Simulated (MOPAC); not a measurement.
# C3H4FN (SMILES NC1(F)C=C1) at PM3

Aim: the vertical ionisation energy of C3H4FN at PM3, from 2 runs. 

The results are computed with MOPAC 23.2.5.

2 further runs of the same task are left out: 1 that didn't finish, 1 set aside as unsound or not needed.

### 1 Starting point

C3H4FN has 9 atoms, charge 0, and is taken as a singlet. As SMILES, `NC1(F)C=C1`. The shape was relaxed beforehand at PM3. This is one conformer, not always the lowest.

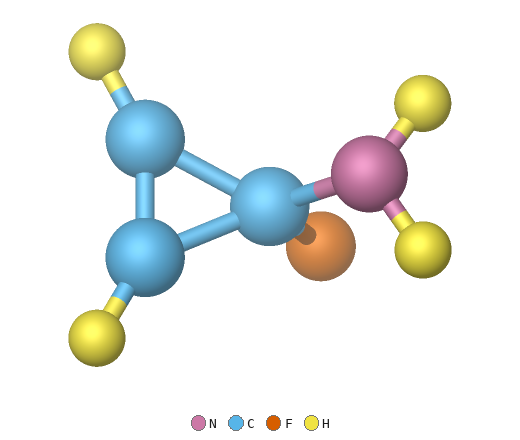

Viewed from a chosen angle; nitrogen pink, carbon blue, fluorine orange, hydrogen yellow.

### 2 The harmonic vibrations at PM3

File c3h4fn.mop:

```
FORCE THERMO(200,600,200) PM3 AUX(PRECISION=6) THREADS=1
job C3H4FN

N     -0.379818 +1     0.882557 +1    -1.018907 +1
C      0.172907 +1    -0.215813 +1    -0.223282 +1
F      0.839199 +1    -1.104816 +1    -1.014803 +1
C     -0.510399 +1    -0.681774 +1     1.014121 +1
C      0.603934 +1     0.002378 +1     1.184543 +1
H     -1.029639 +1     0.527632 +1    -1.686735 +1
H      0.354771 +1     1.374465 +1    -1.480179 +1
H     -1.359271 +1    -1.210385 +1     1.406094 +1
H      1.345277 +1     0.450099 +1     1.819946 +1
```

On the command line:

```
$ mopac c3h4fn.mop
```

c3h4fn.out (excerpt; [...] marks lines left out):

```text
MOPAC v23.2.5
PM3 CALCULATION RESULTS
[...]
           Empirical Formula: C3 H4 N F  =     9 atoms
      MOLECULAR POINT GROUP   :   Cs
[...]
 DIPOLE           X         Y         Z       TOTAL
 POINT-CHG.    -0.314    -1.698     0.000     1.727
 HYBRID         0.356     1.020    -0.004     1.080
 SUM            0.041    -0.678    -0.004     0.680
          GRADIENT NORM =   0.13829
[...]
          ZERO POINT ENERGY      42.431 KCAL/MOL
[...]
 FREQUENCY           215.29         N 1 -- H 7         +47.2% (310.4%)      1.0%
[...]
 FREQUENCY           331.84         C 4 -- C 5         +25.2% (127.7%)      0.0%
[...]
 FREQUENCY          3260.05         C 5 -- H 9         +48.5% ( 71.0%)    100.0%
[...]
 FREQUENCY          3295.11         C 5 -- H 9         +45.9% ( 70.2%)     99.9%
[...]
 FREQUENCY          3401.84         N 1 -- H 7         +49.6% ( 72.9%)     96.7%
[...]
 FREQUENCY          3529.89         N 1 -- H 6         +49.9% ( 68.6%)     98.7%
[...]
   TEMP. (K)   PARTITION FUNCTION   H.O.F.    ENTHALPY  HEAT CAPACITY ENTROPY
                                   KCAL/MOL   CAL/MOLE    CAL/K/MOL  CAL/K/MOL
 298.00  VIB.     0.3064D+01                  1305.0496    11.0691     6.6045
         ROT.     0.6434D+05                   888.2803     2.9808    24.9831
         INT.     0.1971D+06                  2193.3299    14.0499    31.5876
         TRA.     0.6039D+27                  1480.4672     4.9680    38.7805
         TOT.                       21.663    3673.7970    19.0179    70.3681
 200.00  VIB.     0.1603D+01                   449.3213     6.3941     3.1843
         ROT.     0.3538D+05                   596.1613     2.9808    23.7944
[...]
           FORCE CONSTANT IN CARTESIAN COORDINATES (Millidynes/A)
    ATOM   CHEMICAL       X               Y               Z
   NUMBER   SYMBOL  FORCE CONSTANT  FORCE CONSTANT  FORCE CONSTANT
      1       N        7.856467        4.821738        9.576374
      2       C        9.329732       12.860454        4.726581
      3       F        1.890985        8.194483        0.482024
      4       C        3.512496        5.400132       18.014605
      5       C        3.511974        5.402805       18.012454
      6       H        1.467293        1.568155        5.025488
      7       H        1.467630        1.566528        5.026779
      8       H        0.768125        1.287859        4.603854
      9       H        0.767854        1.289275        4.602709
[...]
 * JOB ENDED NORMALLY *
[...]
```

It took 0.1 s on 1 thread of Arm Neoverse N1, shared host.

### 3 The doublet cation: the energy at PM3

File mol.mop:

```
PM3 DOUBLET 1SCF DISP CHARGE=1 AUX(PRECISION=6) THREADS=1


N     -0.379818 +1     0.882557 +1    -1.018907 +1
C      0.172907 +1    -0.215813 +1    -0.223282 +1
F      0.839199 +1    -1.104816 +1    -1.014803 +1
C     -0.510399 +1    -0.681774 +1     1.014121 +1
C      0.603934 +1     0.002378 +1     1.184543 +1
H     -1.029639 +1     0.527632 +1    -1.686735 +1
H      0.354771 +1     1.374465 +1    -1.480179 +1
H     -1.359271 +1    -1.210385 +1     1.406094 +1
H      1.345277 +1     0.450099 +1     1.819946 +1
```

On the command line:

```
$ mopac mol.mop
```

mol.out (excerpt; [...] marks lines left out):

```text
MOPAC v23.2.5
PM3 CALCULATION RESULTS
[...]
           Empirical Formula: C3 H4 N F  =     9 atoms
      MOLECULAR POINT GROUP   :   Cs
[...]
     SCF FIELD WAS ACHIEVED
[...]
                              SUM =        242.03893 KCAL/MOL = FINAL HEAT OF FORMATION
          TOTAL ENERGY            =      -1007.60637 EV
          ELECTRONIC ENERGY       =      -3032.28025 EV
          CORE-CORE REPULSION     =       2024.67388 EV
          COSMO AREA              =        105.68 SQUARE ANGSTROMS
          COSMO VOLUME            =         90.39 CUBIC ANGSTROMS
          IONIZATION POTENTIAL    =         16.420701 EV
          ALPHA SOMO LUMO (EV)    =        -16.451 -5.364
          BETA  SOMO LUMO (EV)    =        -16.421 -9.059
          NO. OF ALPHA ELECTRONS  =         14
          NO. OF BETA  ELECTRONS  =         13
          MOLECULAR WEIGHT        =         73.0697         POINT GROUP:  Cs
[...]
              NET ATOMIC CHARGES AND DIPOLE CONTRIBUTIONS
  ATOM NO.   TYPE          CHARGE      No. of ELECS.   s-Pop       p-Pop
    1          N           0.756637        4.2434     1.25395     2.98941
    2          C          -0.151835        4.1518     1.19362     2.95822
    3          F          -0.055125        7.0551     1.77609     5.27904
    4          C          -0.057960        4.0580     1.22559     2.83237
    5          C          -0.057721        4.0577     1.22558     2.83214
    6          H           0.072116        0.9279     0.92788
    7          H           0.072119        0.9279     0.92788
    8          H           0.210875        0.7891     0.78912
    9          H           0.210895        0.7891     0.78911
 DIPOLE           X         Y         Z       TOTAL
 POINT-CHG.    -2.865     4.934    -1.070     5.805
 HYBRID         0.049     0.043    -0.500     0.505
 SUM           -2.815     4.976    -1.570     5.929
[...]
                    (S**2)  =    0.754575
[...]
 * JOB ENDED NORMALLY *
[...]
```

It took 0.04 s on 1 thread of Arm Neoverse N1, shared host.

### 4 Results

At PM3:

| quantity | value |
| --- | --- |
| run 2, PM3: heat of formation | 21.7 kcal/mol |
| run 2, PM3: lowest harmonic wavenumber | 215 cm⁻¹ |
| run 2, PM3: highest harmonic wavenumber | 3530 cm⁻¹ |
| run 2, PM3: zero-point energy | 177.5 kJ/mol |
| doublet cation: total energy | -37.02885 Eh |
| doublet cation: HOMO energy (over α and β) | -16.42 eV |
| doublet cation: LUMO energy (over α and β) | -9.06 eV |
| doublet cation: heat of formation | 242.0 kcal/mol |
| doublet cation: ⟨S²⟩ | 0.755 |
| vertical ionisation energy (to the doublet cation) | 9.556 eV |

In words: Removing an electron at fixed nuclei costs 9.56 eV (922 kJ/mol). All 21 modes (run 2, PM3) are real, so the shape is a minimum at this level.
